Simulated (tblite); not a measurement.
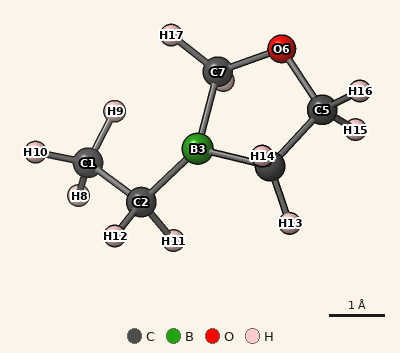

Starting structure of C₅H₁₁BO. The picture is a ball-and-stick view, seen at a tilt.

Computed with tblite, GFN2-xTB geometry optimisation, gas phase.

```xyz
18

C     2.4582    0.0880   -0.2333
C     1.3263   -0.9019   -0.0729
B    -0.0399   -0.3446   -0.6053
C    -1.5181   -0.9259   -0.4455
C    -2.3045    0.3252   -0.1653
O    -1.6838    1.3707   -0.8258
C    -0.3114    1.2348   -0.6873
H     3.1140    0.0751    0.6760
H     2.0150    1.1068   -0.2645
H     3.0761   -0.1014   -1.1044
H     1.2084   -1.0701    1.0364
H     1.5295   -1.8844   -0.5219
H    -1.5915   -1.6768    0.3781
H    -1.8883   -1.3755   -1.3913
H    -2.4095    0.5549    0.9227
H    -3.3215    0.2416   -0.6251
H     0.2407    1.5933   -1.5708
H     0.0917    1.6964    0.2236
```

**What does the optimiser find from here?**

After 92 geometry steps the energy has fallen by 0.592 eV. H8 moves most after the best rigid fit: 0.95 Å. By element the largest moves are H 0.95 Å, B 0.36 Å, C 0.22 Å, O 0.15 Å. Some distances before and after: O6–C7 1.386 → 1.431 Å, C4–C5 1.504 → 1.539 Å, C1–H8 1.121 → 1.088 Å, C2–H11 1.128 → 1.095 Å. Bond angles that change, for instance: B3–C7–H17 106.0° → 116.3°, C2–B3–C7 121.0° → 128.0°, O6–C7–H17 112.6° → 106.9°. Among other motions, torsion angles change about C1–C2 by about 35°.

Final geometry:

```xyz
18

C     2.5713    0.0047   -0.2615
C     1.3428   -0.8516    0.0556
B    -0.0496   -0.2080   -0.2774
C    -1.4635   -0.9124   -0.3036
C    -2.4293    0.2850   -0.3434
O    -1.7563    1.3654   -0.9573
C    -0.3640    1.3001   -0.6331
H     3.4864   -0.5070    0.0299
H     2.5245    0.9524    0.2690
H     2.6234    0.2148   -1.3268
H     1.3540   -1.0890    1.1249
H     1.4453   -1.8187   -0.4447
H    -1.7013   -1.5911    0.5136
H    -1.5585   -1.4892   -1.2276
H    -2.7161    0.5621    0.6843
H    -3.3378    0.1043   -0.9217
H     0.1804    1.7216   -1.4820
H    -0.1603    1.9627    0.2253
```

After the run, drawn alike:

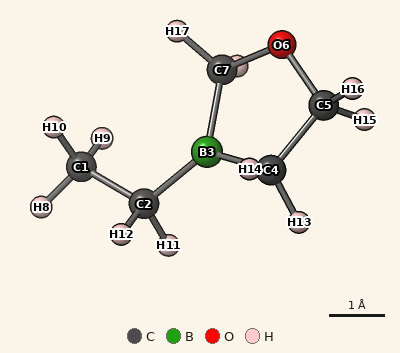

Cost: a run of the GFN2-xTB geometry optimisation behind this (18 atoms in its input) took 0.82 s of wall time on one thread of Arm Neoverse N1, with a peak memory of 0.18 GiB. The host was shared with other jobs.
